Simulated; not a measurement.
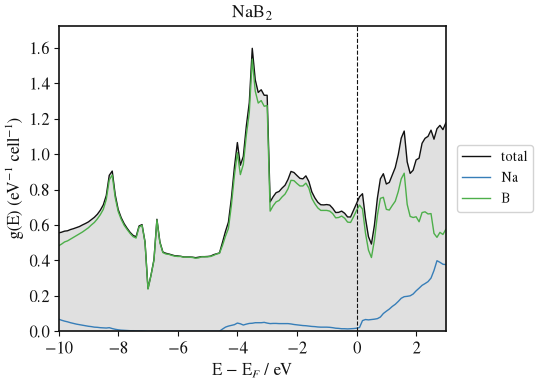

Density of states. Energies are counted from the Fermi level. The partial curves are projected on Löwdin-orthogonalised atomic shells.

System: NaB$_{2}$, space group Fmmm (No. 69), 3 atoms in the cell.

```xyz
3
Lattice="0.0000 2.9246 4.8942 1.5781 0.0000 4.8942 1.5781 2.9246 0.0000" Properties=species:S:1:pos:R:3 pbc="T T T"
Na    0.0000    0.0000    0.0000
B     1.5781    2.9246    7.2715
B     1.5781    2.9246    2.5168
```

Method: DFT PBE, scalar-relativistic, plane waves, PAW, no spin polarisation, 18×18×18 k mesh, 420 eV cutoff.

Metal or insulator, and how many states lie at the Fermi level?

It is a metal. The density of states at the Fermi level is about 0.72 per eV and cell (mean within 0.25 eV), or 0.24 per atom.

What carries the states at the Fermi level?

By projected weight, the states within 0.3 eV of the Fermi level are B almost alone.

Where is the tallest peak in the window, and which states make it?

The tallest peak in the window is at −3.5 eV; by projected weight it is B almost alone.

The structure is an invented one, so it need not be a known or stable phase.

Timing: the PBE single point behind this (3 atoms in its input) took 2.5 min of wall time on one thread of Intel Xeon Platinum 8259CL (Skylake/Cascade Lake), with a peak memory of 1 GiB. Command: `dft run input.yaml --threads 1 --pin off --max-ram 2048MiB --backend cpu --events-out ev --progress --plain --runs-dir out`. The host was shared with other jobs. The program was a development build.
